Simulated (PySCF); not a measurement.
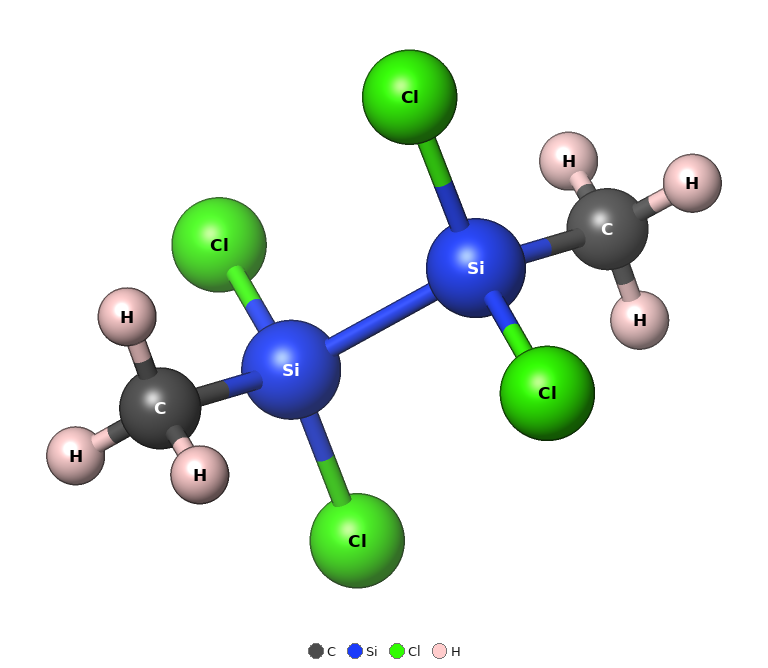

A ball-and-stick model of a molecule. Every bond is drawn as one stick, whatever its order.

Computed geometry: PBE0-D3(BJ)/def2-SVP optimisation. No frequency run is at hand to confirm it as a minimum.

Identify the structure.

The molecule is C₂H₆Cl₄Si₂. SMILES: `C[Si](Cl)(Cl)[Si](C)(Cl)Cl`. It has no ring. Coordination: 2 C tetrahedral; 2 Si tetrahedral.

More results for the same structure follow; atom numbers are the same in all pictures, views and colours differ.

Shape

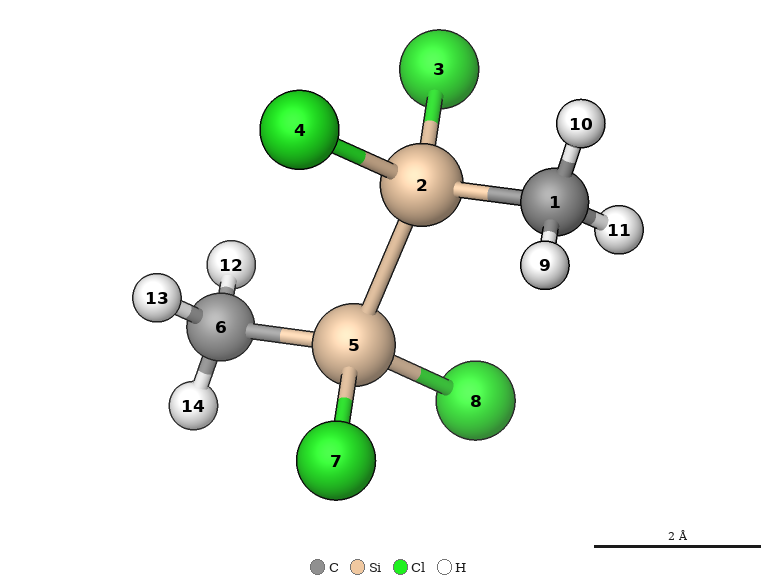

Atoms carry their numbers in the input. No frequency run is at hand to confirm it as a minimum.

List the bonds and their lengths.

| bond | length (Å) | order |
| --- | --- | --- |
| C1–Si2 | 1.854 | single |
| C1–H9 | 1.101 | single |
| C1–H10 | 1.100 | single |
| C1–H11 | 1.101 | single |
| Si2–Cl3 | 2.075 | single |
| Si2–Cl4 | 2.074 | single |
| Si2–Si5 | 2.324 | single |
| Si5–C6 | 1.854 | single |
| Si5–Cl7 | 2.074 | single |
| Si5–Cl8 | 2.074 | single |
| C6–H12 | 1.101 | single |
| C6–H13 | 1.101 | single |
| C6–H14 | 1.100 | single |

Levels of theory compared

No frequency run is at hand to confirm it as a minimum. Program: PySCF 2.14.0.

At this fixed geometry, give HOMO energy (eV), HOMO–LUMO gap (eV) at these levels: BHandHLYP/aug-pcX-1 (pcseg-1 on H) (def2-SVPD on Si) (def2-SVPD on Cl); PBE0/def2-SVPD; PBE0/def2-SVPD in chloroform (IEF-PCM); PBE0/def2-SVPD in dichloromethane (IEF-PCM); PBE0/pcSseg-1 in chloroform (IEF-PCM); PBE0/pcSseg-1 in dichloromethane (IEF-PCM); WP04/pcSseg-1 in chloroform (IEF-PCM); ωB97X-D/pcSseg-1 in chloroform (IEF-PCM).

| level | HOMO energy (eV) | HOMO–LUMO gap (eV) |
| --- | --- | --- |
| BHandHLYP/aug-pcX-1 (pcseg-1 on H) (def2-SVPD on Si) (def2-SVPD on Cl) | −9.21 | 9.40 |
| PBE0/def2-SVPD | −8.08 | 7.33 |
| PBE0/def2-SVPD in chloroform (IEF-PCM) | −7.99 | 7.31 |
| PBE0/def2-SVPD in dichloromethane (IEF-PCM) | −7.98 | 7.31 |
| PBE0/pcSseg-1 in chloroform (IEF-PCM) | −8.07 | 7.50 |
| PBE0/pcSseg-1 in dichloromethane (IEF-PCM) | −8.05 | 7.50 |
| WP04/pcSseg-1 in chloroform (IEF-PCM) | −9.32 | 6.78 |
| ωB97X-D/pcSseg-1 in chloroform (IEF-PCM) | −9.90 | 11.03 |

NMR shielding

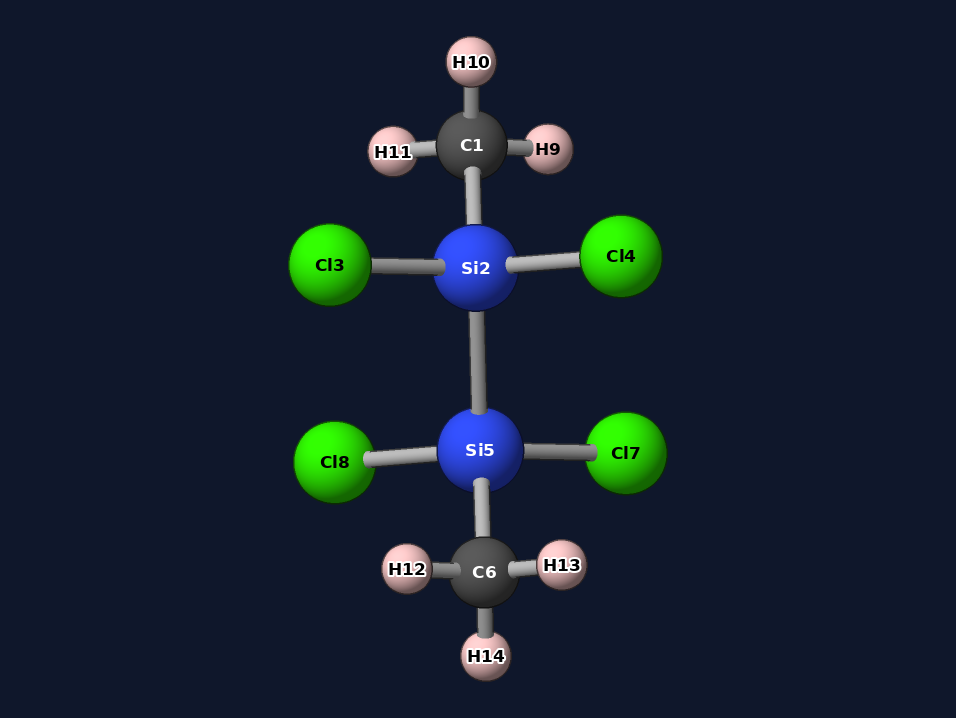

No frequency run is at hand to confirm it as a minimum. Level of theory: GIAO PBE0/pcSseg-1 NMR shielding, non-relativistic, IEF-PCM chloroform (PySCF 2.14.0). Principal shieldings σ11 ≤ σ22 ≤ σ33, span Ω = σ33 − σ11, skew κ = 3(σiso − σ22)/Ω.

Give the shielding tensors of the Si atoms.

```json
{"atom": "Si2, Si5", "σ11": "277.6", "σ22": "302.4", "σ33": "349.6", "σiso": "309.9", "Ω": "71.9", "κ": "0.31"}
```

Shieldings and span in ppm.

Charges

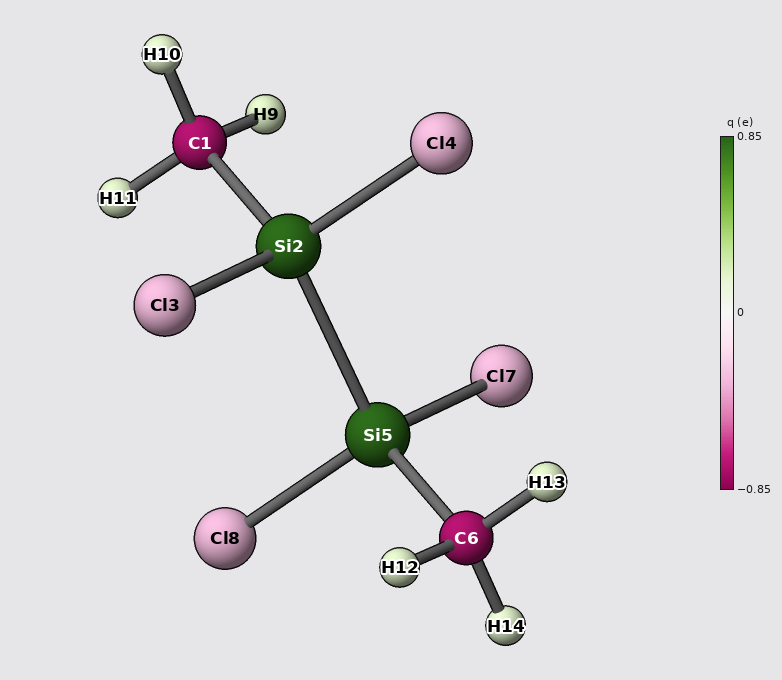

Atoms are coloured by their IAO charges. No frequency run is at hand to confirm it as a minimum. Properties computed with PBE0/pcSseg-1 in chloroform (IEF-PCM) (PySCF 2.14.0).

Give the IAO charges atom by atom.

```json
{"atom": "C1", "value (e)": "−0.73"}
{"atom": "Si2", "value (e)": "0.82"}
{"atom": "Cl3", "value (e)": "−0.32"}
{"atom": "Cl4", "value (e)": "−0.32"}
{"atom": "Si5", "value (e)": "0.82"}
{"atom": "C6", "value (e)": "−0.73"}
{"atom": "Cl7", "value (e)": "−0.32"}
{"atom": "Cl8", "value (e)": "−0.32"}
{"atom": "H9", "value (e)": "0.18"}
{"atom": "H10", "value (e)": "0.18"}
{"atom": "H11", "value (e)": "0.18"}
{"atom": "H12", "value (e)": "0.18"}
{"atom": "H13", "value (e)": "0.18"}
{"atom": "H14", "value (e)": "0.18"}
```

Excitation

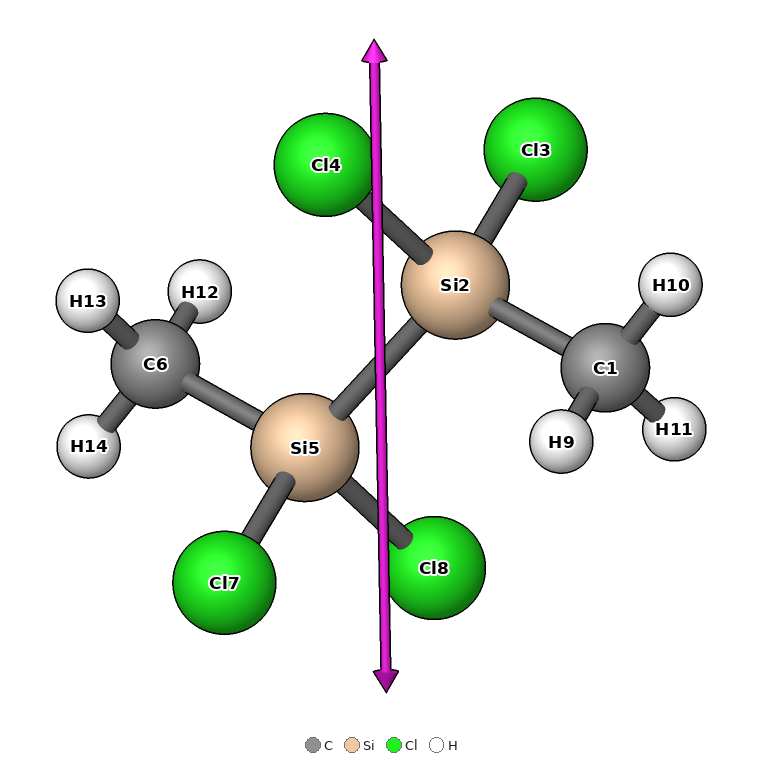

The double arrow shows the direction of the transition dipole to excited singlet state 1 (its length means nothing). No frequency run is at hand to confirm it as a minimum. Method: TDDFT PBE0/def2-SVPD, vertical, IEF-PCM chloroform (non-equilibrium linear response), core orbitals frozen in the response (PySCF 2.14.0).

> Give its energy, strength and character.

6.14 eV (202 nm), oscillator strength 0.079, mainly HOMO → LUMO (weight 0.97); transition dipole 1.84 D.

Cost: 9 timed runs behind this (inputs of 14 atoms) took 20 s to 2 min of wall time each (median 35 s), on one thread of AMD EPYC 7R13. Among them: WP04/pcSseg-1 NMR shielding, 28 s; PBE0/pcSseg-1 NMR shielding (2 runs), 28 to 36 s each; TDDFT PBE0/def2-SVPD (3 runs), 35 to 41 s each; wB97X-D/pcSseg-1 NMR shielding, 39 s; PBE0-D3(BJ)/def2-SVP geometry optimisation, 2 min. The times give a sense of scale, and aren't a controlled comparison. The hosts were shared, so the times are rough.
